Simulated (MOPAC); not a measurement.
Frequency calculation of WO3

WO3, SMILES [O]=[W](=[O])=[O], computed with PM6-DH+, closed shell, dispersion DH+ (MOPAC 23.2.5).

The geometry was optimised with PM6-DH+.

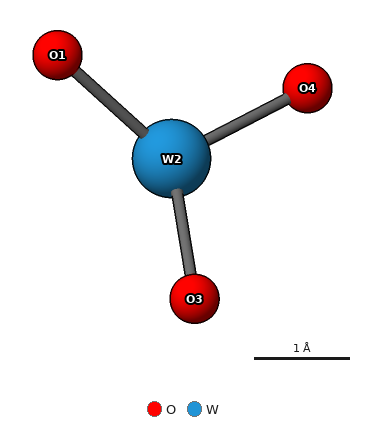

*The structure (ball-and-stick view, seen at a tilt; atoms are numbered from 1 in the order of the input). Sticks mark near contacts.*

Bond lengths as drawn: O–W 1.74 Å.

### Input (mol.mop)
```
PM6-DH+ FORCE THERMO(298,398,100) AUX(PRECISION=6) T=10M THREADS=1

[O]=[W](=[O])=[O]
O -0.367584 1 0.187031 1 1.631665 1
W -0.245645 1 -0.212168 1 -0.058356 1
O 1.037387 1 -1.304323 1 -0.495871 1
O -0.560796 1 1.084697 1 -1.176039 1
```

Hardware: 1 thread of Arm Neoverse N1, 98 GiB of memory available, shared host.

Launched with:
```bash
mopac mol.mop
```

### What the program printed
```
MOPAC v23.2.5
PM6-DH+ CALCULATION RESULTS

 *  PM6-DH+    - CORRECT DISPERSION AND HYDROGEN BOND TERMS USING PM6-DH+
 *  FORCE      - FORCE CALCULATION SPECIFIED
 *  THREADS=1  - MULTI-THREADING NOT USED
 *  AUX        - OUTPUT AUXILIARY INFORMATION
 *  THERMO     - THERMODYNAMIC QUANTITIES TO BE CALCULATED
PM6-DH+ FORCE THERMO(298,398,100) AUX(PRECISION=6) T=10M THREADS=1

 [O]=[W](=[O])=[O]
   ATOM   CHEMICAL          X               Y               Z
  NUMBER   SYMBOL      (ANGSTROMS)     (ANGSTROMS)     (ANGSTROMS)

     1       O         -0.36758400  *   0.18703100  *   1.63166500  *
     2       W         -0.24564500  *  -0.21216800  *  -0.05835600  *
     3       O          1.03738700  *  -1.30432300  *  -0.49587100  *
     4       O         -0.56079600  *   1.08469700  *  -1.17603900  *

          CARTESIAN COORDINATES

    NO.       ATOM           X           Y           Z

     1         O         -0.3676      0.1870      1.6317
     2         W         -0.2456     -0.2122     -0.0584
     3         O          1.0374     -1.3043     -0.4959
     4         O         -0.5608      1.0847     -1.1760

 "Third-Generation Hydrogen-Bonding Corrections for Semiempirical QM Methods and Force Fields"

           Empirical Formula: O3 W  =     4 atoms

      MOLECULAR POINT GROUP   :   C3v

      RHF CALCULATION, NO. OF DOUBLY OCCUPIED LEVELS = 12

          *********************************************
          *                                           *
          *                 WARNING                   *
          *                                           *
          *********************************************

          Dispersion parameters missing for Tungsten

          *********************************************
          *                                           *
          *              END OF WARNING               *
          *                                           *
          *********************************************

          HEAT OF FORMATION =     -94.075983 KCALS/MOLE

          CARTESIAN COORDINATE DERIVATIVES

   NUMBER  ATOM         X            Y            Z

     1       O      0.010470     0.017738     0.011841
     2       W     -0.021753    -0.023521    -0.018748
     3       O     -0.004521    -0.013124    -0.003536
     4       O      0.015801     0.018904     0.010441

 DIPOLE           X         Y         Z       TOTAL
 POINT-CHG.     0.252    -0.405     1.164     1.257
 HYBRID         0.265    -0.425     1.222     1.321
 SUM            0.517    -0.830     2.386     2.578

          GRADIENT NORM =   0.05351

          MOLECULAR WEIGHT =  231.85

          ROTATIONAL CONSTANTS IN CM(-1)

          A =    0.22648193   B =    0.22641745   C =    0.12076090

           PRINCIPAL MOMENTS OF INERTIA IN UNITS OF 10**(-40)*GRAM-CM**2

          A =      123.5982   B =      123.6334   C =      231.8031

          ORIENTATION OF MOLECULE IN FORCE CALCULATION

    NO.       ATOM         X         Y         Z

     1          O      -1.7263   -0.0233    0.0669
     2          W       0.0145   -0.0233    0.0669
     3          O       0.7796    1.5404    0.0669
     4          O       0.7801   -1.2495   -0.9029

    FIRST DERIVATIVES WILL BE USED IN THE CALCULATION OF SECOND DERIVATIVES

          ESTIMATED TIME TO COMPLETE CALCULATION =        0.19 SECONDS

    FOR POINT-GROUP C3v  THERE ARE   6 UNIQUE SYMMETRY FUNCTIONS.

 STEP:   1 TIME =     0.01 SECS, INTEGRAL =      0.01 TIME LEFT:    599.98
 STEP:   2 TIME =     0.01 SECS, INTEGRAL =      0.02 TIME LEFT:    599.98
 STEP:   3 TIME =     0.01 SECS, INTEGRAL =      0.02 TIME LEFT:    599.97
 STEP:   4 TIME =     0.00 SECS, INTEGRAL =      0.02 TIME LEFT:    599.97
 STEP:   5 TIME =     0.01 SECS, INTEGRAL =      0.03 TIME LEFT:    599.96
 STEP:   6 TIME =     0.01 SECS, INTEGRAL =      0.04 TIME LEFT:    599.95
 STEP:   7                       INTEGRAL =      0.04 TIME LEFT:    599.95
 STEP:   8                       INTEGRAL =      0.04 TIME LEFT:    599.95
 STEP:   9                       INTEGRAL =      0.04 TIME LEFT:    599.95
 STEP:  10                       INTEGRAL =      0.04 TIME LEFT:    599.95
 STEP:  11                       INTEGRAL =      0.04 TIME LEFT:    599.95
 STEP:  12                       INTEGRAL =      0.04 TIME LEFT:    599.95

(To convert to Hartree/Bohr^2, multiply by (10^(-21) x N x a0^2)/(4.184 x 627.51) =  0.0642)

           FORCE MATRIX IN MILLIDYNES/ANGSTROM

                  O  1       W  2       O  3       O  4
 ------------------------------------------------------
     O    1   6.927038
     W    2   6.610230  14.739704
     O    3   0.421867   6.614472   6.927038
     O    4   0.421497   6.611580   0.421497   6.927038

          HEAT OF FORMATION =     -94.075983 KCALS/MOLE

          ZERO POINT ENERGY       4.907 KCAL/MOL

           NORMAL COORDINATE ANALYSIS (Total motion = 1 Angstrom)

   Root No.       1         2         3         4         5         6

                 1 A1      1 E       1 E       2 E       2 E       2 A1

                 180.5     289.6     289.6     887.2     887.2     898.7

           1   -0.0081   -0.0235   -0.0491    0.4533    0.2440    0.3281
           2   -0.1009    0.3955   -0.2081   -0.0026    0.0032    0.0022
           3    0.2902    0.1797    0.0161   -0.0001    0.0016   -0.0061
           4   -0.0157   -0.0215   -0.0449   -0.0573   -0.0308   -0.0031
           5    0.0251   -0.0465    0.0169    0.0297   -0.0510    0.0050
           6   -0.0723   -0.0115    0.0156    0.0228   -0.0110   -0.0144
           7    0.0941   -0.0901    0.3823   -0.0013    0.2063   -0.1461
           8   -0.0371   -0.0182   -0.1927   -0.0127    0.4220   -0.2938
           9    0.2901   -0.0754   -0.1578   -0.0015   -0.0008   -0.0062
          10    0.0942    0.3601    0.1832    0.2063   -0.0960   -0.1462
          11   -0.1509    0.1566    0.2068   -0.3262    0.1607    0.2342
          12    0.2506    0.0278   -0.0377   -0.2599    0.1260    0.1774

           MASS-WEIGHTED COORDINATE ANALYSIS (NORMAL COORDINATES)

   Root No.       1         2         3         4         5         6

                 1 A1      1 E       1 E       2 E       2 E       2 A1

                 180.5     289.6     289.6     887.2     887.2     898.7

           1   -0.0136   -0.0375   -0.0818    0.6570    0.3994    0.5748
           2   -0.1697    0.6338   -0.3454   -0.0037    0.0053    0.0038
           3    0.4881    0.2877    0.0272   -0.0001    0.0026   -0.0107
           4   -0.0894   -0.1161   -0.2536   -0.2815   -0.1711   -0.0185
           5    0.1433   -0.2523    0.0949    0.1460   -0.2829    0.0297
           6   -0.4123   -0.0625    0.0880    0.1118   -0.0612   -0.0853
           7    0.1583   -0.1451    0.6360   -0.0019    0.3376   -0.2560
           8   -0.0623   -0.0287   -0.3206   -0.0184    0.6906   -0.5146
           9    0.4880   -0.1203   -0.2628   -0.0022   -0.0014   -0.0108
          10    0.1584    0.5762    0.3056    0.2990   -0.1571   -0.2561
          11   -0.2538    0.2504    0.3444   -0.4728    0.2630    0.4103
          12    0.4215    0.0445   -0.0627   -0.3767    0.2063    0.3108

          DESCRIPTION OF VIBRATIONS

 VIBRATION          1    1A1         ATOM PAIR     ENERGY CONTRIBUTION    RADIAL
 FREQUENCY           180.49         O 1 -- W 2         +33.3% ( 50.4%)      0.6%
 TRANSITION DIPOLE   1.9400         W 2 -- O 4         +33.3% ( 50.4%)      0.6%
 TRAVEL (Ang.)       0.1871         W 2 -- O 3         +33.3% ( 50.3%)      0.6%
 REDUCED MASS       10.6715
 EFFECTIVE MASS     38.6544
 FORCE CONSTANT      0.2048

 VIBRATION          3    1E          ATOM PAIR     ENERGY CONTRIBUTION    RADIAL
 FREQUENCY           289.61         W 2 -- O 3         +60.6% ( 72.8%)      0.0%
 TRANSITION DIPOLE   0.9136         W 2 -- O 4         +24.2% ( 46.1%)      6.0%
 TRAVEL (Ang.)       0.1759         O 1 -- W 2         +15.2% ( 36.5%)     13.0%
 REDUCED MASS        7.5243
 EFFECTIVE MASS     30.6339
 FORCE CONSTANT      0.3718

 VIBRATION          5    2E          ATOM PAIR     ENERGY CONTRIBUTION    RADIAL
 FREQUENCY           887.23         W 2 -- O 3         +65.3% ( 83.4%)     99.6%
 TRANSITION DIPOLE   4.3475         O 1 -- W 2         +18.6% ( 44.5%)     78.9%
 TRAVEL (Ang.)       0.0938         W 2 -- O 4         +16.1% ( 41.4%)     75.2%
 REDUCED MASS        8.6419
 EFFECTIVE MASS     25.9011
 FORCE CONSTANT      4.0081

 VIBRATION          6    2A1         ATOM PAIR     ENERGY CONTRIBUTION    RADIAL
 FREQUENCY           898.67         O 1 -- W 2         +33.3% ( 55.3%)     98.3%
 TRANSITION DIPOLE   0.7007         W 2 -- O 4         +33.3% ( 55.3%)     98.3%
 TRAVEL (Ang.)       0.1195         W 2 -- O 3         +33.3% ( 55.3%)     98.3%
 REDUCED MASS        5.2561
 EFFECTIVE MASS     16.6605
 FORCE CONSTANT      2.5010

      SYMMETRY NUMBER FOR POINT-GROUP C3v =  3

          SYSTEM IS A GROUND STATE

 [O]=[W](=[O])=[O]

          MOLECULE IS NOT LINEAR

          THERE ARE  6 GENUINE VIBRATIONS IN THIS SYSTEM
          THIS THERMODYNAMICS CALCULATION IS LIMITED TO
          MOLECULES WHICH HAVE NO INTERNAL ROTATIONS

                    CALCULATED THERMODYNAMIC PROPERTIES
                                          *
   TEMP. (K)   PARTITION FUNCTION   H.O.F.    ENTHALPY  HEAT CAPACITY ENTROPY
                                   KCAL/MOL   CAL/MOLE    CAL/K/MOL  CAL/K/MOL

 298.00  VIB.     0.3159D+01                  1019.4063     6.7871     5.7066
         ROT.     0.2238D+05                   888.2803     2.9808    22.8845
         INT.     0.7070D+05                  1907.6866     9.7679    28.5911
         TRA.     0.3413D+28                  1480.4672     4.9680    42.2224
         TOT.                      -94.076    3388.1538    14.7359    70.8135

 298.00  VIB.     0.3159D+01                  1019.4063     6.7871     5.7066
         ROT.     0.2238D+05                   888.2803     2.9808    22.8845
         INT.     0.7070D+05                  1907.6866     9.7679    28.5911
         TRA.     0.3413D+28                  1480.4672     4.9680    42.2224
         TOT.                      -94.076    3388.1538    14.7359    70.8135

 398.00  VIB.     0.5598D+01                  1774.1749     8.2268     7.8806
         ROT.     0.3454D+05                  1186.3609     2.9808    23.7470
         INT.     0.1934D+06                  2960.5359    11.2076    31.6275
         TRA.     0.5268D+28                  1977.2682     4.9680    43.6599
         TOT.                      -92.526    4937.8041    16.1757    75.2875

   *: NOTE: HEATS OF FORMATION ARE RELATIVE TO THE
            ELEMENTS IN THEIR STANDARD STATE AT 298K
              (=  Standard Enthalpy of Formation).

            Hvib:  Zero-point energy is not included.
                   frequencies of less than zero cm-1 are not included.
            Hrot = (3/2)RT
            Htra = (3/2)RT + pV = (5/2)RT

            Heat capacity is Cp, not Cv

           FORCE CONSTANT IN CARTESIAN COORDINATES (Millidynes/A)

    ATOM   CHEMICAL       X               Y               Z
   NUMBER   SYMBOL  FORCE CONSTANT  FORCE CONSTANT  FORCE CONSTANT

      1       O        6.908963        0.422359        0.139110
      2       W       10.013547        9.449742        2.727539
      3       O        1.689064        5.642258        0.139111
      4       O        1.689824        3.616158        2.164451

 *                    *
 * JOB ENDED NORMALLY *
 *                    *

 TOTAL JOB TIME:             0.05 SECONDS

 == MOPAC DONE ==
```

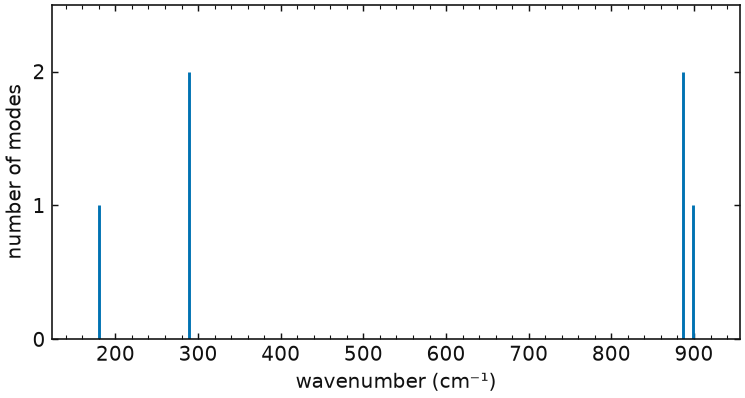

*Harmonic vibrational wavenumbers from the force constants; neighbouring modes closer than 3 cm⁻¹ are counted in one stick.*

6 modes from 180 to 899 cm⁻¹, none imaginary.

### Results in brief

```tsv
quantity	value
outcome	converged
heat of formation	−94.08 kcal/mol
basis functions	21
zero-point energy	0.007821 hartree
wavenumbers, lowest and highest	180 and 899 cm⁻¹
peak memory	0.072 GiB
```

MOPAC's energies along a path are heats of formation.
